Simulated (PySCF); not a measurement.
# One shape, several levels: C6H4 (benzyne)

Wanted: a comparison of 5 runs (HF/STO-3G, B3LYP/6-31G*, PBE0/6-311+G**, CCSD/6-31G) of C6H4 (benzyne). 

The results are computed with PySCF 2.14.0.

### Step 1. The structure to begin with

The species is C6H4 (10 atoms), meant as a singlet with charge 0. As SMILES, `c1ccccc#1`. The shape is that of a PBE0-D4/def2-TZVP optimisation.

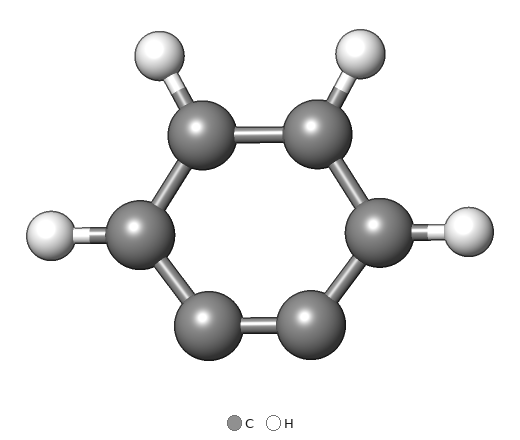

The structure, seen from a chosen angle (carbon grey, hydrogen white).

### Step 2. Energy and forces at HF/STO-3G (run 1)

Input file calc.py:

```python
from pyscf import gto

mol = gto.M(
    atom='''
C      0.445938    -0.426946    -3.070030
C      0.359804    -2.457608    -1.451518
C     -0.033921    -1.617247     1.033586
C     -0.286501     0.938325     1.649958
C     -0.166560     2.867111    -0.167260
C      0.221684     1.841935    -2.522898
H      0.555315    -4.436586    -1.928069
H     -0.146057    -3.011014     2.534009
H     -0.587591     1.456261     3.611456
H     -0.362109     4.845749     0.310747
''',
    max_memory=1860,
    basis='sto-3g',
    verbose=4,
    unit='bohr',
)

myscf = mol.RHF()
myscf.conv_tol = 1e-10
myscf.kernel()
if not myscf.converged:
    myscf = myscf.newton().run(myscf.mo_coeff, myscf.mo_occ)

e_final = myscf.e_tot
print('Final energy', e_final)
grad = myscf.nuc_grad_method().kernel()
dip = myscf.dip_moment()
pop, q = myscf.mulliken_pop()
```

On the command line:

```console
$ OMP_NUM_THREADS=1 python calc.py
```

Log:

```text
PySCF version 2.14.0

[... 66 lines left out ...]
converged SCF energy = -226.546290130935
Final energy -226.5462901309353
[... 11 lines left out ...]
Dipole moment(X, Y, Z, Debye): -0.09489, -0.20148,  0.79526
[... 45 lines left out ...]
charge of    9H =      0.07385
```

Wall time 2.5 s (1 thread of Intel Xeon at 2.70GHz, shared host); peak memory 0.12 GiB.

### Step 3. Energy and gradient at B3LYP/6-31G(d) (spherical functions) (run 2)

Input file job.py:

```python
import pyscf.grad
from pyscf import gto, dft

mol = gto.Mole()
mol.atom = '''
C    0.235980  -0.225930  -1.624590
C    0.190400  -1.300510  -0.768110
C   -0.017950  -0.855810   0.546950
C   -0.151610   0.496540   0.873120
C   -0.088140   1.517210  -0.088510
C    0.117310   0.974710  -1.335060
H    0.293860  -2.347740  -1.020290
H   -0.077290  -1.593360   1.340940
H   -0.310940   0.770620   1.911100
H   -0.191620   2.564260   0.164440
'''
mol.spin = 0
mol.max_memory = 1860
mol.charge = 0
mol.basis = '6-31g*'
mol.verbose = 3
mol.build()

mf = dft.RKS(mol)
mf.xc = 'b3lyp'
mf.conv_tol = 1e-10
mf.grids.level = 5
mf.kernel()
if not mf.converged:
    mf = mf.newton().run(mf.mo_coeff, mf.mo_occ)

e_final = mf.e_tot
print('Final energy', e_final)
grad = mf.Gradients().kernel()
mf.analyze()
```

On the command line:

```console
$ OMP_NUM_THREADS=1 python job.py
```

Log:

```text
converged SCF energy = -230.904175424639
[... 21 lines left out ...]
MO #12  energy= -0.508862311783559 occ= 2
[... 15 lines left out ...]
MO #28  energy= 0.181909919087198  occ= 0
[... 15 lines left out ...]
MO #44  energy= 0.654180185471828  occ= 0
[... 15 lines left out ...]
MO #60  energy= 1.25799118525434   occ= 0
[... 15 lines left out ...]
MO #76  energy= 2.14695170776514   occ= 0
[... 15 lines left out ...]
MO #92  energy= 3.43849371030101   occ= 0
[... 11 lines left out ...]
Dipole moment(X, Y, Z, Debye): -0.16388, -0.34770,  1.37336
```

It took 45 s on 1 thread of Intel Xeon at 2.70GHz, shared host; peak memory 0.94 GiB.

Run 3 isn't shown in full; the table further down has it.

### Step 4. Energy and forces at PBE0/6-311+G(d,p) (run 4)

Input file job.py:

```python
import pyscf.grad
from pyscf import gto, dft

mol = gto.M(
    atom='''
C      0.235980    -0.225930    -1.624590
C      0.190400    -1.300510    -0.768110
C     -0.017950    -0.855810     0.546950
C     -0.151610     0.496540     0.873120
C     -0.088140     1.517210    -0.088510
C      0.117310     0.974710    -1.335060
H      0.293860    -2.347740    -1.020290
H     -0.077290    -1.593360     1.340940
H     -0.310940     0.770620     1.911100
H     -0.191620     2.564260     0.164440
''',
    basis='6-311+g**',
    max_memory=1860,
    charge=0,
    verbose=3,
)

mf = dft.RKS(mol, xc='pbe0')
mf.conv_tol = 1e-10
mf.grids.level = 5
mf.kernel()
if not mf.converged:
    mf = mf.newton().run(mf.mo_coeff, mf.mo_occ)

etot = mf.e_tot
print('E(%s) = %.9f' % ('PBE0', etot))
grad = mf.Gradients().kernel()
mf.analyze()
```

On the command line:

```console
$ OMP_NUM_THREADS=1 python job.py
```

Log:

```text
converged SCF energy = -230.68276478267
[... 30 lines left out ...]
MO #21  energy= -0.0753357690171583 occ= 0
[... 26 lines left out ...]
MO #48  energy= 0.2226485301006    occ= 0
[... 26 lines left out ...]
MO #75  energy= 0.733591505316932  occ= 0
[... 26 lines left out ...]
MO #102 energy= 1.70385554596614   occ= 0
[... 26 lines left out ...]
MO #129 energy= 2.74086544131811   occ= 0
[... 26 lines left out ...]
MO #156 energy= 24.7194407343683   occ= 0
[... 11 lines left out ...]
Dipole moment(X, Y, Z, Debye): -0.20400, -0.43277,  1.70961
```

Wall time 2.1 min (1 thread of Intel Xeon at 2.70GHz, shared host); peak memory 1.9 GiB.

### Step 5. A single-point energy at CCSD/6-31G (run 5)

Input file input.py:

```python
from pyscf import gto, scf, cc

system = gto.Mole()
system.atom = '''
C    0.235980  -0.225930  -1.624590
C    0.190400  -1.300510  -0.768110
C   -0.017950  -0.855810   0.546950
C   -0.151610   0.496540   0.873120
C   -0.088140   1.517210  -0.088510
C    0.117310   0.974710  -1.335060
H    0.293860  -2.347740  -1.020290
H   -0.077290  -1.593360   1.340940
H   -0.310940   0.770620   1.911100
H   -0.191620   2.564260   0.164440
'''
system.basis = '6-31g'
system.verbose = 3
system.spin = 0
system.max_memory = 1860
system.charge = 0
system.build()

mf = scf.RHF(system)
mf.conv_tol = 1e-10
mf.kernel()
if not mf.converged:
    mf = mf.newton().run(mf.mo_coeff, mf.mo_occ)

mycc = cc.CCSD(mf, frozen=6)
mycc.kernel()
e_tot = mycc.e_tot
print('Final energy', e_tot)
dip = mf.dip_moment()
pop, q = mf.mulliken_pop()
```

On the command line:

```console
$ OMP_NUM_THREADS=1 python input.py
```

Log:

```text
converged SCF energy = -229.303287410369
[... 1 line left out ...]
Final energy -229.8751889849911
Dipole moment(X, Y, Z, Debye): -0.21531, -0.45682,  1.80445
[... 73 lines left out ...]
charge of    9H =      0.22459
```

Wall time 9.3 s (1 thread of Intel Xeon at 2.70GHz, shared host); peak memory 0.21 GiB.

### Step 6. The series

| run | level | integration grid | Cartesian functions | energy (Eh) | dipole moment (D) of the reference | HOMO energy (eV) | LUMO energy (eV) | wall time |
| --- | --- | --- | --- | --- | --- | --- | --- | --- |
| 1 | HF/STO-3G | – | no | -226.546290 | 0.83 | -7.92 | 5.48 | 2.5 s |
| 2 | B3LYP/6-31G* (spherical functions) | 5 | no | -230.904175 | 1.43 | -7.04 | -1.78 | 45 s |
| 3 | B3LYP/6-31G* (Cartesian functions) | 5 | yes | -230.909303 | 1.43 | -7.04 | -1.79 | 44 s |
| 4 | PBE0/6-311+G** | 5 | no | -230.682765 | 1.78 | -7.69 | -2.05 | 2.1 min |
| 5 | CCSD/6-31G | – | no | -229.875189 | 1.87 | -9.62 | 2.28 | 9.3 s |

### Step 7. What came out

| quantity | value |
| --- | --- |
| run 5: total energy | -229.87519 Eh |
| run 5: dipole moment (Hartree–Fock density) | 1.87 D |
| run 5: HOMO energy (Hartree–Fock orbitals) | -9.62 eV |
| run 5: LUMO energy (Hartree–Fock orbitals) | 2.28 eV |
| run 5: HOMO–LUMO gap (Hartree–Fock orbitals) | 11.90 eV |
| run 5: correlation energy (6 core orbitals frozen) | -571.9 mEh |
| run 5: T1 diagnostic | 0.012 |

**Reading.** Over runs 1, 2, 3, 4 the dipole moment (its size) runs from 0.83 D (HF/STO-3G) to 1.78 D (PBE0/6-311+G**). The two ends differ in method and basis. Over runs 1, 2, 3, 4 the HOMO–LUMO gap runs from 5.26 eV (B3LYP/6-31G*) to 13.40 eV (HF/STO-3G). Totals of different functionals can't be ranked against each other. In run 1 the basis is minimal, so the values are rough. All runs together took 3.8 min, the longest 2.1 min.
